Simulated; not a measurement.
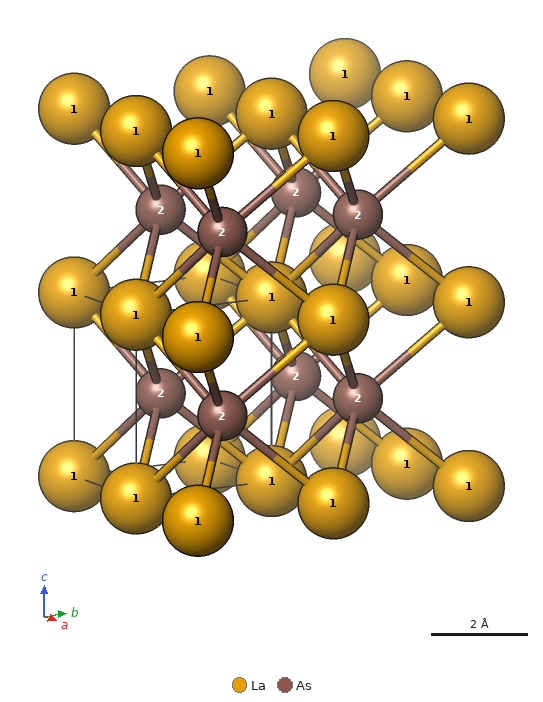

The input geometry (ball-and-stick view of the cell of the calculation, repeated 2 × 2 × 2, seen slightly off an axis; atoms are numbered from 1 in the order of the input). An atom can appear more than once, as a periodic image. Near neighbours in the periodic cell (some may lie outside the picture): La has 6 As at 3.12 Å; As has 6 La at 3.12 Å.

# Single-point calculation of LaAs

- system: LaAs (P-6m2, 2 atoms in the cell)
- method: DFT, r2SCAN, plane waves, PAW, no spin polarisation

The structure was built on a prototype by a generator; it need not be a known phase. Figures and captions count atoms from 1; the log counts them from 0 in places.

Log:
```
Warning: crystal.symmetry: narrowed to the stabiliser of the k-point mesh — unitary ops 12 → 4; excluded 8 operations that carry a point of the 10×10×10 mesh (shift [0.5, 0.5, 0.5]) off the mesh (the run samples exactly the mesh kpoints.mp_grid names, as under crystal.symmetry.detect: false, and its converged state has the mesh's symmetry, not the crystal's; ε∞, the Born charges and the force constants of a linear response (`dielectric:` by the response, `phonons.method: dfpt`) are averaged over those of the crystal's operations that the state keeps within a tolerance, where `mesh_tensors`, `unaveraged_element` or `gamma_mean_max_change_ev_ang2` stands beside them; a row that `dielectric.field_direction` solves alone is averaged likewise, with nothing beside; a Γ-centred mesh of equal divisions is mapped onto itself by every operation and keeps the whole group, as does a half-shifted one under kpoints.further_shifts: images)
scf.n_extra_bands = 1 over 13 filled bands (N_el = 26.0): the run solves 14 bands
Engine: dft, aarch64-unknown-linux-gnu
Pseudopotentials: kind: paw
Pseudopotential: La, paw, valence charge 11, recommended cutoff 500 eV (meta_gga), La.paw
Pseudopotential: As, paw, valence charge 15, recommended cutoff 500 eV (meta_gga), As.paw
Functional definition: r2SCAN
  parameter k0 = 0.174
  parameter k1 = 0.065
  parameter a1 = 4.9479
  exchange = r2scan_x(k0 = k0, k1 = k1, a1 = a1)
  correlation = r2scan_c
Crystal: 2 atoms, lattice volume = 60.084 Å³
Basis set: ecut = 500 eV, 1521 PW (Γ), exchange–correlation on 128×128×120 points (64 copies of the dense FFT grid, shifted against one another)
Bands: 14, of which v1, the nominal top of the filled ones, is band 13 counted from 1 (12 counted from 0)
Symmetry: 4 space group operations
k-points: 150 of 1000 (time reversal used)
Non-local potential: La, projectors of the file, l = 0: 3, l = 1: 2, l = 2: 2, l = 3: 3
Non-local potential: As, projectors of the file, l = 0: 2, l = 1: 2, l = 2: 3, l = 3: 1
PAW form: soft (Blöchl's): semilocal exchange-correlation on the pseudo side does not see the compensation charge
PAW frozen core: La, regenerated for the run's functional (the file was generated under x = pbe(κ = 0.804, μ = 0.2195149727645171), c = pbe(β = 0.06672455060314922))
PAW frozen core: As, regenerated for the run's functional (the file was generated under x = pbe(κ = 0.804, μ = 0.2195149727645171), c = pbe(β = 0.06672455060314922))
PAW one-centre angular grid: La, 974 points (default); XC on 160 Gauss nodes
PAW one-centre angular grid: As, 590 points (default); XC on 160 Gauss nodes
Initial density: superposition of atomic densities (neutral atoms: chi_scale 0, normalization atom), corrected by the library's trained network
Initial wavefunctions: pseudopotential atomic-orbital guess
Functional: x = r2scan, c = r2scan; τ floored in thin density (d = 2e-4 eV/Å³)
SCF iter   1: F=—  HF=-11132.338976 eV  |F-HF|=—  |Δ(HF+E_count)|=         —  Δρ=9.80e-3  dr2=1.33e-1  dr2_τ=7.18e-3  ethr=1.77e-3  ⟨swp⟩=6.2  Hψ=10513  notcnv=0
preconditioner: auto → Resta (q_TF=auto, 2.373 Å⁻¹)  ε∞=3.8  [insulator: Δε(μ)=0.625 eV  Ē_g=10.676 eV  σ=0.050 eV  W_gap=1.00  n_scr=20 (ndim 8)  ℏωp=17.9 eV  f_vac=0.000  D(μ)=0.00/eV (n_scr^D=0)  ε∞_Penn≈3.8]
SCF iter   2: F=—  HF=-11132.469509 eV  |F-HF|=—  |Δ(HF+E_count)|=   1.31e-1  Δρ=1.49e-2  dr2=3.26e-1  dr2_τ=5.36e-3  ethr=5.13e-4  ⟨swp⟩=6.8  Hψ=8112  notcnv=0  defer=62
iter 3 solved again at ethr=7.85e-6 eV; its pass at ethr=5.13e-4 eV (dr2=2.04e-3 eV) is discarded
SCF iter   3: F=—  HF=-11132.369173 eV  |F-HF|=—  |Δ(HF+E_count)|=   1.00e-1  Δρ=1.78e-3  dr2=4.72e-3  dr2_τ=3.55e-5  ethr=7.85e-6  ⟨swp⟩=6.2  Hψ=11991  notcnv=0  defer=99
eigensolver tolerance schedule calibrated: the retry pair's looser diagonalisation under-reported the residual by θ = 0.57 (0.31/decade); ethr = c·dr2/N_el runs at the constant in force after the calibration composes with the one it found (an armed cap, an earlier calibration), c = 1.0e-2
SCF iter   4: F=—  HF=-11132.368184 eV  |F-HF|=—  |Δ(HF+E_count)|=   9.89e-4  Δρ=2.98e-4  dr2=8.02e-5  dr2_τ=1.55e-6  ethr=1.86e-6  ⟨swp⟩=5.2  Hψ=6365  notcnv=0  defer=19
SCF iter   5: F=—  HF=-11132.368158 eV  |F-HF|=—  |Δ(HF+E_count)|=   2.55e-5  Δρ=8.09e-5  dr2=9.66e-6  dr2_τ=2.11e-7  ethr=3.16e-8  ⟨swp⟩=5.5  Hψ=8761  notcnv=0
SCF iter   6: F=—  HF=-11132.368156 eV  |F-HF|=—  |Δ(HF+E_count)|=   2.27e-6  Δρ=2.99e-5  dr2=1.23e-6  dr2_τ=1.76e-8  ethr=3.80e-9  ⟨swp⟩=6.1  Hψ=7293  notcnv=0
SCF iter   7: F=—  HF=-11132.368156 eV  |F-HF|=—  |Δ(HF+E_count)|=   2.94e-7  Δρ=7.66e-6  dr2=6.20e-8  dr2_τ=1.06e-9  ethr=4.86e-10  ⟨swp⟩=5.8  Hψ=6793  notcnv=0
SCF iter   8: F=-11132.368156 eV  HF=-11132.368156 eV  |F-HF|=5.61e-9  |Δ(HF+E_count)|=   1.97e-8  Δρ=1.94e-6  dr2=5.65e-9  dr2_τ=1.26e-10  ethr=2.44e-11  ⟨swp⟩=5.6  Hψ=8355  notcnv=0
SCF 1 converged in 8 iterations: F = -11132.368156 eV  dr2 = 5.65e-9
  Residual-converged pass: ⟨swp⟩=7.0  Hψ=10638  notcnv=0  max |occ|·‖R‖ = 9.8e-9 eV (tolerance 1.0e-8 eV)  dr2=5.64e-9  dr2_τ=1.26e-10  dr2_onsite=9.88e-10  max |Δocc| = 1.0e-18
  greatest PAW one-centre occupation: 0.999 electrons in one spin orbital (limit 2), on the As atom at site 1 (counted from 0), in its partial waves of l = 2
```

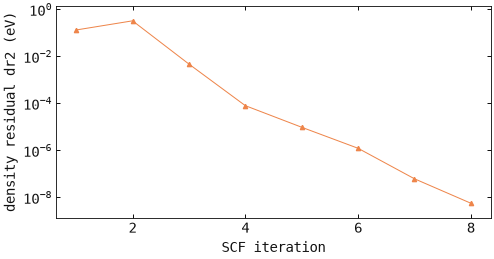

Convergence of the self-consistent field: density residual dr2 against the SCF iteration. The residual comes down, with one marked jump up, by a factor of about 2.5, at step 2.

```
SCF converged after 8 iterations
Stability not checked: this state was not tested for a lower state beside it, because a direct minimisation reached the state, and no test of it is asked (direct_minimisation; see scf.lower_state_search)
Free energy (F): -11132.368156 eV
Harris-Foulkes:  -11132.368156 eV  (|F-HF|=5.61e-9)
Internal energy: -11132.368156 eV  (E = F + TS)
E sigma→0 (E₀):  -11132.368156 eV
Fermi energy:    9.976628 eV
--- Per-component energies (eV) ---
  E_band       = -288.410842
  E_kinetic    = 295.150212
  E_local      = -2299.191525  (includes V_loc(G=0)·N_el)
  E_nonlocal   = -575.763363
  E_hartree    = 1183.882464
  E_xc         = -207.078585
  E_vxc        = -245.311663  (∫ρ·V_xc dr)
  E_paw        = -7285.773848  (= ΣΔE_a)
  E_vpaw       = 156.558855  (= ΣTr[D̂ρ^β])
  E_aug_tail   = -0.000006  (compensation charges beyond the density's cutoff)
  E_vtau       = 12.383378  (kinetic-family band-sum trace: ∫τ·v_τ [+ j·A + Jᵃ·Aᵃ] dr)
  E_ewald      = -2242.204608
  E_core_change = -1.388895  (= ΣΔE_core)
  E_smearing   = -0.000000  (= −TS)
  E_closure    = 0.000000  (closes the sum)
  Σ components = -11132.368156   (vs F -11132.368156, Δ=0.00e0)
--- Forces (eV/Å), atoms counted from 1 ---
  atom   1  La     0.00003936    -0.00002272    -0.00000000
  atom   2  As    -0.00003933     0.00002271     0.00000000
  max |Σ_I F_I| component: 2.72e-8 eV/Å
--- Stress (GPa, compression-positive) ---
        0.091933       0.001461       0.000000
        0.001461       0.093620      -0.000000
        0.000000      -0.000000       0.098894
  P = ⅓ Tr σ = 0.0948 GPa (0.948 kbar)
--- Band table (eV; the first three rows and the last of 150) ---
  k-point 0: bands = ["-24.8150", "-24.8150", "-24.8115", "-24.8013", "-24.8010", "-23.7815", "-6.9785", "-6.9436", "-6.7958", "-0.5092", "8.5181", "8.8097", "9.7006", "10.3806"]
  k-point 1: bands = ["-24.8152", "-24.8151", "-24.8111", "-24.8012", "-24.8010", "-23.7724", "-6.9774", "-6.9324", "-6.9300", "-0.2929", "8.5878", "8.7948", "8.8920", "10.9449"]
  k-point 2: bands = ["-24.8156", "-24.8154", "-24.8103", "-24.8011", "-24.8010", "-23.7576", "-7.1787", "-6.9347", "-6.9079", "0.0630", "7.7728", "8.7998", "8.9452", "11.4377"]
  k-point 149: bands = ["-24.8221", "-24.8159", "-24.8087", "-24.8011", "-24.8002", "-23.6969", "-7.3135", "-7.2658", "-6.9514", "0.2115", "7.2572", "8.0696", "8.1368", "11.7096"]
```

File rho_z.tsv:
```
# z_ang	rho[e/angstrom^3]
# format = dft-planar-average/11
# lattice	4.230453014	0.000000000	0.000000000
# lattice	-2.115226507	3.663679780	0.000000000
# lattice	0.000000000	0.000000000	3.876614285
# sites	2
# site	57	-0.000000000	0.000000000	0.000000000
# site	33	2.115226507	1.221226593	1.938307142
0.000000	3.911157e-1
0.129220	3.879580e-1
0.258441	3.785753e-1
0.387661	3.621697e-1
0.516882	3.365206e-1
0.646102	3.014059e-1
0.775323	2.626244e-1
0.904543	2.305457e-1
1.033764	2.140030e-1
1.162984	2.193438e-1
1.292205	2.582499e-1
1.421425	3.558729e-1
1.550646	5.412332e-1
1.679866	8.052518e-1
1.809087	1.058706e0
1.938307	1.165845e0
2.067528	1.058706e0
2.196748	8.052518e-1
2.325969	5.412332e-1
2.455189	3.558729e-1
2.584410	2.582499e-1
2.713630	2.193438e-1
2.842850	2.140030e-1
2.972071	2.305457e-1
3.101291	2.626244e-1
3.230512	3.014059e-1
3.359732	3.365206e-1
3.488953	3.621697e-1
3.618173	3.785753e-1
3.747394	3.879580e-1
```

File v_z.tsv:
```
# z_ang	v_es[eV]	v_tot[eV]
# format = dft-planar-average/11
# xc	r2scan
# density_cutoff_ev	2000
# datasets	La=:simpson_from_first_knot:soft:shift=0	As=:simpson_from_first_knot:soft:shift=0
# lattice	4.230453014	0.000000000	0.000000000
# lattice	-2.115226507	3.663679780	0.000000000
# lattice	0.000000000	0.000000000	3.876614285
# sites	2
# site	57	-0.000000000	0.000000000	0.000000000
# site	33	2.115226507	1.221226593	1.938307142
0.000000	5.549654e-1	-9.645695e0
0.129220	6.037489e-1	-9.434615e0
0.258441	8.593657e-1	-9.298376e0
0.387661	1.522265e0	-8.661782e0
0.516882	2.685261e0	-7.478847e0
0.646102	4.259412e0	-5.866619e0
0.775323	5.961361e0	-3.928828e0
0.904543	7.388557e0	-2.317530e0
1.033764	8.175765e0	-1.361858e0
1.162984	8.418459e0	-1.045500e0
1.292205	8.529136e0	-1.029865e0
1.421425	8.796029e0	-9.990549e-1
1.550646	9.266846e0	-7.385439e-1
1.679866	9.806389e0	-3.635460e-1
1.809087	1.023106e1	4.975291e-3
1.938307	1.039057e1	7.665343e-2
2.067528	1.023106e1	4.975291e-3
2.196748	9.806389e0	-3.635460e-1
2.325969	9.266846e0	-7.385439e-1
2.455189	8.796029e0	-9.990549e-1
2.584410	8.529136e0	-1.029865e0
2.713630	8.418459e0	-1.045500e0
2.842850	8.175765e0	-1.361858e0
2.972071	7.388557e0	-2.317530e0
3.101291	5.961361e0	-3.928828e0
3.230512	4.259412e0	-5.866619e0
3.359732	2.685261e0	-7.478847e0
3.488953	1.522265e0	-8.661782e0
3.618173	8.593657e-1	-9.298376e0
3.747394	6.037489e-1	-9.434615e0
```

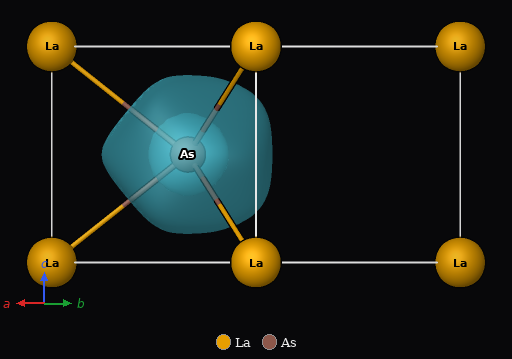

Isosurface of the ELF at 0.6 (cyan), seen along [110]. Only the valence region is drawn (cores and ρ < 0.01 e/Å³ removed). Sticks mark near contacts. The outline is the cell set on symmetry axes. Values along the shortest contacts: La–As (3.12 Å): the ELF peaks at about 0.70 in the valence shell of As, 1.1 Å from its nucleus, and drops to about 0.20 between the two atoms. Core electrons are frozen (PAW), so the fields are smoothed inside the atomic spheres.

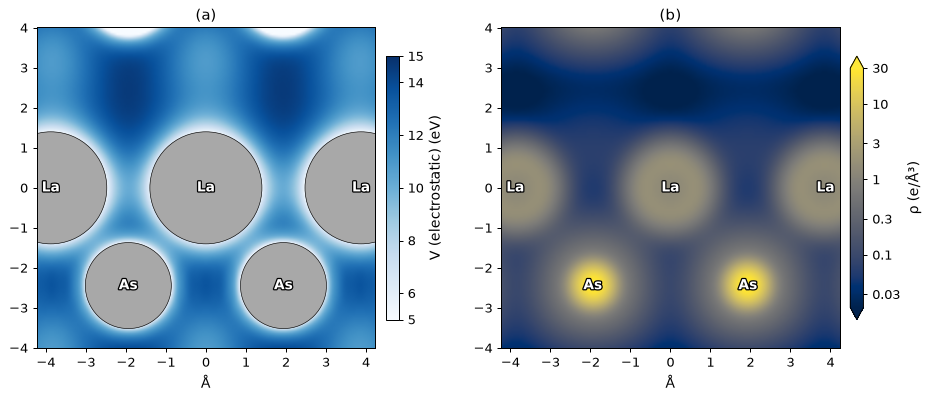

(a) electrostatic potential energy of an electron; (b) valence charge density (pseudo) on the (110) plane of the conventional cell. Grey discs, where drawn, cover atomic cores. Atoms in the plane: La and As. La–As (3.12 Å): the density is about 0.22 e/Å³ at the midpoint. Away from the nuclei the density in this plane falls to 0.02 e/Å³ at its lowest. Outside the cores the potential energy rises away from the atoms and is highest about 2.4 Å from the nearest atoms; outside the discs it spans about 10 eV, and its zero is arbitrary.

The run was set up as follows.

Input file:
```yaml
crystal:
  lattice:
    - [4.230453014192, 0.0, 0.0]
    - [-2.115226507096, 3.663679779807, 0.0]
    - [0.0, 0.0, 3.8766142848]
  atoms:
    - { symbol: La, position: [-3.700743415525e-17, 0.0, 0.0] }
    - { symbol: As, position: [0.6666666666667, 0.3333333333333, 0.5] }
basis:
  ecutwfc: 500
  ecutrho_ratio: 4
kpoints:
  mp_grid: { grid: [10, 10, 10], shift: [0.5, 0.5, 0.5] }
hamiltonian:
  xc: r2scan
scf:
  occupations: { method: gaussian, width: 0.05 }
  n_extra_bands: 1
  algorithm: direct_min
output:
  forces: true
  stress: true
  write_density: true
  write_potential: true
  elf: true
  volumetric_format: npy
```

Command:
```bash
dft run input.yaml --threads 2 --pin off --max-ram 2662MiB --backend cpu --events-out ev --progress --plain --runs-dir out
```

Summary:

| quantity | value |
| --- | --- |
| outcome | converged |
| space group (tolerance 0.01 Å) | P-6m2 (187) |
| electrons treated | 26 |
| free energy | −11132.3682 eV |
| Fermi energy | 9.977 eV |
| gap on the k-point mesh | 0.55 eV |
| pressure | 0.09 GPa |
| largest force (length of the vector) | under 0.001 eV/Å |
| hardware | 2 threads of Arm Neoverse V2, 24 GiB of memory available, shared host |
| wall time | 50 s (CPU time 98 s) |
| peak memory | 0.68 GiB |

Remarks:

Settings chosen away from the usual ones: kpoints.mp_grid.shift = [0.5, 0.5, 0.5], scf.n_extra_bands = 1, scf.algorithm = "direct_min". Warnings of the run: the k-point mesh lowers the symmetry that the run can use.
